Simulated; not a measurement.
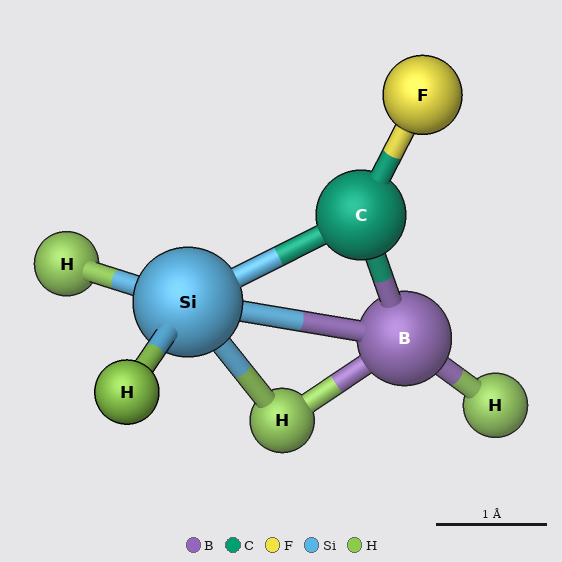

(Drawn from a calculation with the program.)

The picture shows a molecular structure as a ball-and-stick model.

Description:

The molecule is CH₄BFSi. The point group is Cs.

The PBE-D4/def2-TZVPP run behind this (8 atoms in its input) needed 2.2 s (wall time) on 2 threads of Arm Neoverse V2. The host was shared with other jobs. The program was a development build.
